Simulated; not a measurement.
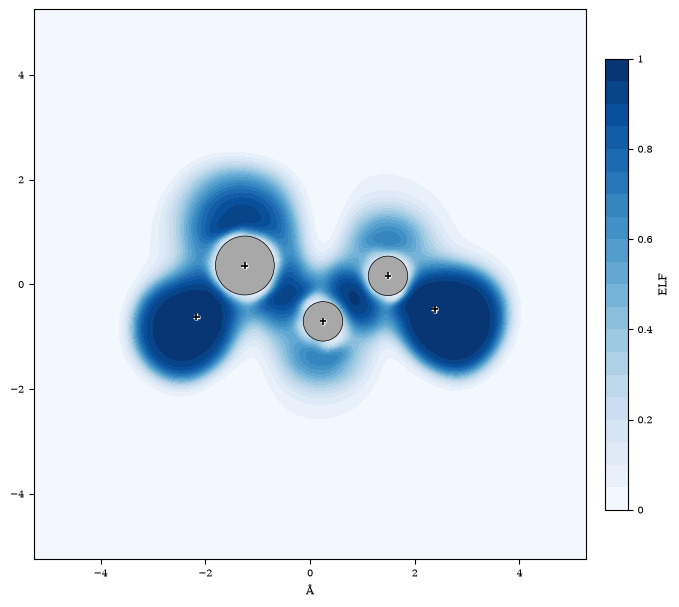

The ELF on a plane through atoms (crosses mark nuclei in the plane; grey discs cover the cores).

These are results of isolated molecule in a Gaussian basis; Kohn-Sham density functional theory, functional PBE0, not measurements.

Candidates:
A. C3H11AlOS (SMILES CC[SH+][AlH-]([CH3])[OH])
B. C3H7AlF2O (SMILES CC(C)[O][Al]([F])[F])
C. C3H9OTa (SMILES [CH3][Ta]([CH3])([CH3])=[O])

> Which candidate gave the map?

Candidate A: C3H11AlOS on the plane of atoms C2, C1 and H8, which holds C, S and H. C–C (1.51 Å): the ELF peaks at about 0.95 between the atoms: a covalent bond. C–S (1.83 Å): the ELF peaks at about 0.90 between the atoms, as expected for localised, covalent bonding.

Run times: 3 timed runs behind this (inputs of 14 to 17 atoms) took 3.9 to 13 s of wall time each, on 2 threads of various AMD EPYC and Arm Neoverse processors. The hosts were shared, so the times are rough. The program was a development build.
